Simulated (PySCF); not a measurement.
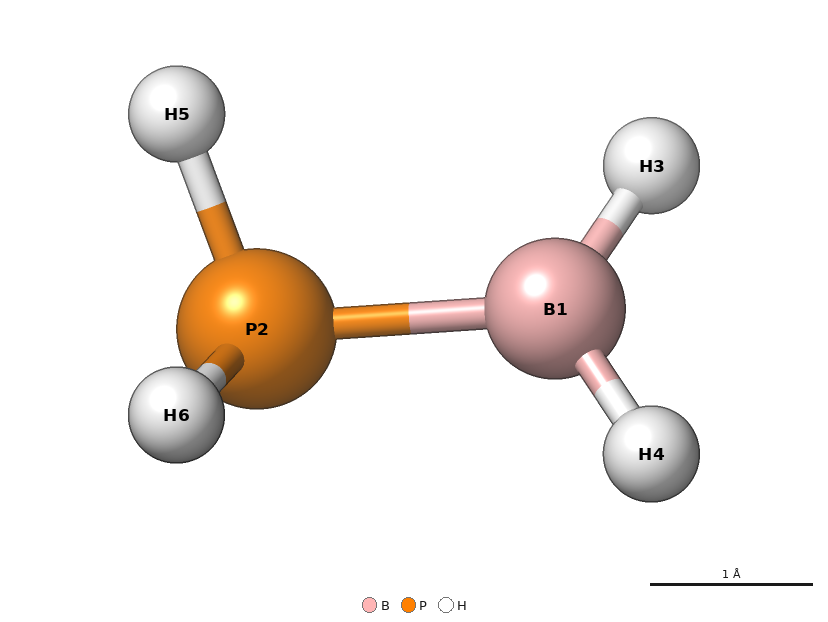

The view is orthographic, and the bar gives the scale. Computed geometry: PBE0-D3(BJ)/def2-SVP optimisation. No frequency run is at hand to confirm it as a minimum.

Give an XYZ file in the frame of the picture: x to the right, y up, z towards the viewer, origin at the mean of the atomic positions.

```xyz
6
BH4P
B    0.89  -0.07  -0.11
P   -0.95  -0.19  -0.31
H    1.48   0.82  -0.67
H    1.48  -0.96   0.44
H   -1.45   1.13  -0.25
H   -1.45  -0.72   0.91
```

The PBE0-D3(BJ)/def2-SVP geometry optimisation behind this (6 atoms in its input) took 5 s on one thread (processor not recorded).
